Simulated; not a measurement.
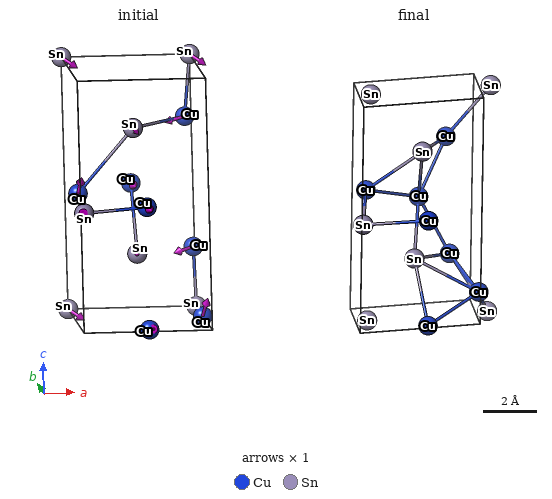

The structure of crystalline Cu3Sn2 (a generated structure, set up in P1) (coarse preliminary run) before (left) and after (right) a relaxation, at one scale. The purple arrows give the displacements (the part carried along by the change of the cell is left out), at their true length.

Style: ball-and-stick. Shown: the cell of the calculation, from a free direction.

Method: DFT PBE, scalar-relativistic, plane waves, PAW. Settings: plane-wave cutoff 420 eV; k-point mesh 4 × 4 × 2; occupations gaussian; smearing width 0.2 eV; no spin polarisation; cell and atoms relaxed; force threshold 0.025 eV/Å; at most 60 steps.

**Summarise the run.**

The run was cut off at its time limit before the relaxation converged, so the last structure is only a point on the way. A Cu atom moves most relative to the cell: 0.91 Å roughly along [−2 −1 0]. By element the largest moves are Cu 0.91 Å, Sn 0.83 Å. The drawn cell changes as follows: a 4.902 → 4.620 Å (−5.8 %), b 4.921 → 4.764 Å (−3.2 %), c 9.736 → 8.716 Å (−10.5 %), α 90.1° → 89.5°, β 91.6° → 86.6°, γ 89.8° → 84.5°; the volume changes by −18.8 %. Among the contacts that change: Cu–Cu 3.406 → 2.478 Å, Cu–Sn 3.469 → 2.578 Å, Cu–Cu 3.378 → 2.524 Å, Cu–Cu 3.453 → 2.599 Å. New near contacts form: Cu–Cu (3.20 → 2.58 Å), Cu–Cu (3.22 → 2.60 Å), Cu–Cu (3.27 → 2.51 Å), Cu–Cu (3.28 → 2.52 Å). Among the angles between lasting bonds that change: Cu–Sn–Cu 172.4° → 107.2°, Cu–Sn–Cu 165.5° → 110.4°, Sn–Cu–Sn 173.5° → 119.0°. The space group stays P1 (No. 1). The energy falls by 523 meV per atom in 7 geometry steps. Largest force component: 2.2 eV/Å at the start, 0.26 eV/Å at the end. The pressure goes from −0.84 to −0.14 GPa.

The PBE cell relaxation behind this (10 atoms in its input) was stopped at its time limit after 9.8 min of wall time on one thread of Arm Neoverse V1, with a peak memory of 0.78 GiB. The command was `dft run input.yaml --threads 1 --pin off --max-ram 2560MiB --backend cpu --events-out ev --progress --plain --runs-dir out`. The host was shared with other jobs. The program was a development build.
